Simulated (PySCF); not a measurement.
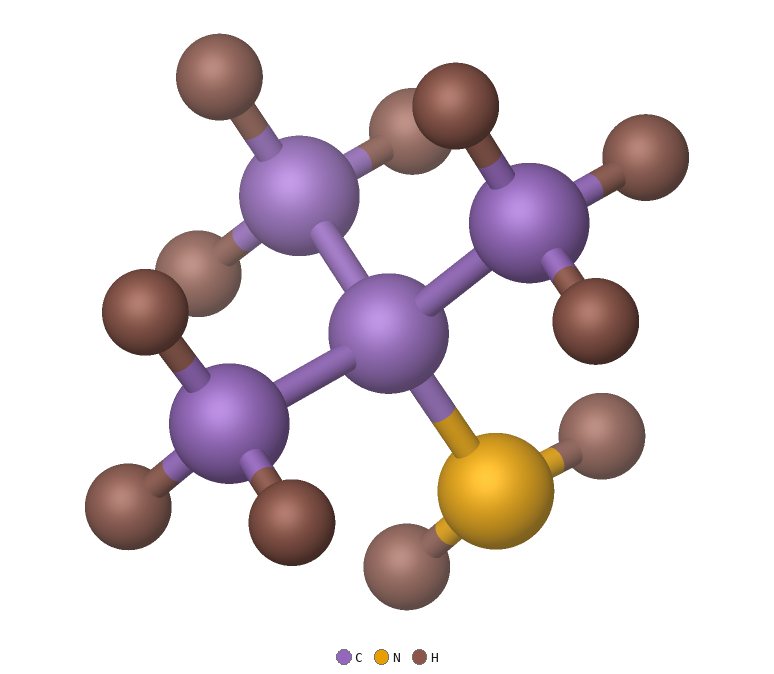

The geometry was computed by an optimisation with PBE0-D3(BJ)/def2-SVP. No frequency run is at hand to confirm it as a minimum.

Draw it as a skeletal formula.

SMILES: CC(C)(C)N

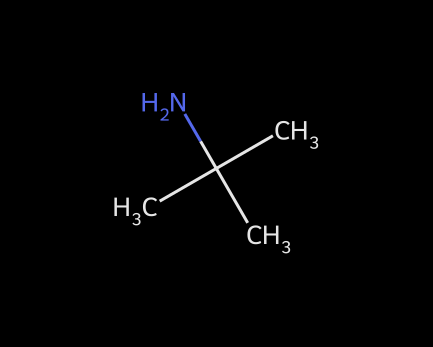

Run time: the PBE0-D3(BJ)/def2-SVP geometry optimisation behind this (16 atoms in its input) took 32 s on one thread (processor not recorded).
